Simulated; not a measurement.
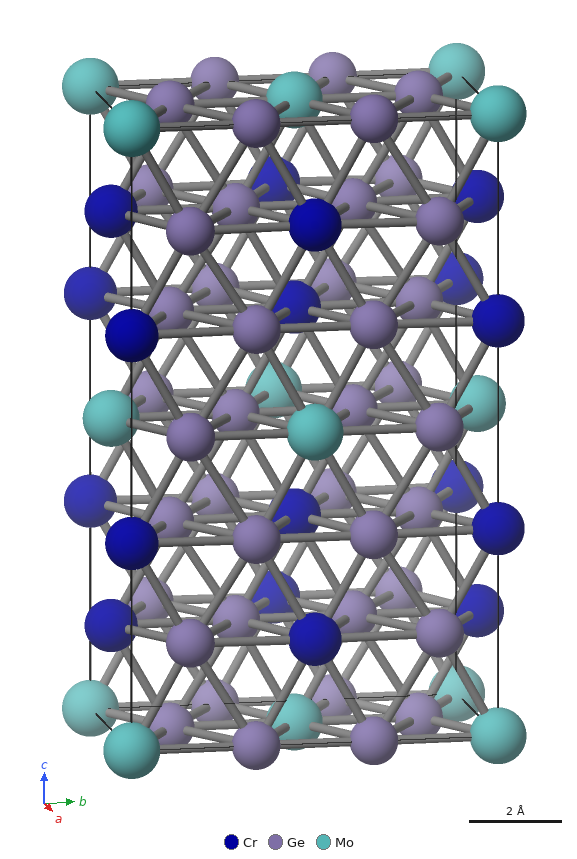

Shown here is a ball-and-stick view of the crystal, taken slightly off an axis. The lines enclose the conventional unit cell; boundary atoms appear with their images.

Cr2Ge6Mo, space group Fmmm (No. 69), a = 4.629 Å, b = 8.153 Å, c = 13.871 Å, α = 90.00°, β = 90.00°, γ = 90.00°. The structure comes from a structure type filled with these elements by a generator (whether the compound takes this form wasn't checked). Earlier steps of the study, as a rule a relaxation of our own, may have changed the cell and positions, so they can lie some per cent off the listed ones. It was run through an electronic-structure code as a DFT input.

This one geometry was computed with an electronic-structure code (DFT, plane waves, PAW) at three levels of theory: r2SCAN, PBE and LDA.

> Which level gives the highest pressure at this volume, and what does that say about its equilibrium volume?

Highest: PBE (0.0 GPa), which points to the largest equilibrium volume. Lowest, with the smallest volume: LDA (-9.6 GPa). Levels within 0.5 GPa of each other can't be told apart.

> How does the band gap change with the level of theory?

All levels give a metal.

> Collect the results in a table.

| level | cutoff (eV) | k-mesh of the run's cell | gap (eV) | pressure (GPa) |
| --- | --- | --- | --- | --- |
| r2SCAN | 500 | 10×10×10 | metal | -4.2 |
| PBE | 420 | 10×10×10 | metal | 0.0 |
| LDA | 420 | 10×10×10 | metal | -9.6 |

Gaps are taken on the k-mesh, the band path or extra points of each run.

Wall times with 9 atoms in the input: LDA single point, 73 s; PBE single point, 76 s; r2SCAN single point, 1.9 min. They ran on 4 threads of Intel Xeon Platinum 8375C (Ice Lake). Launch command: `dft run input.yaml --threads 4 --pin off --max-ram 8192MiB --backend cpu --events-out ev --progress --plain --runs-dir out`. The times give a sense of scale, and aren't a controlled comparison. The hosts were shared, and the program was a development build.
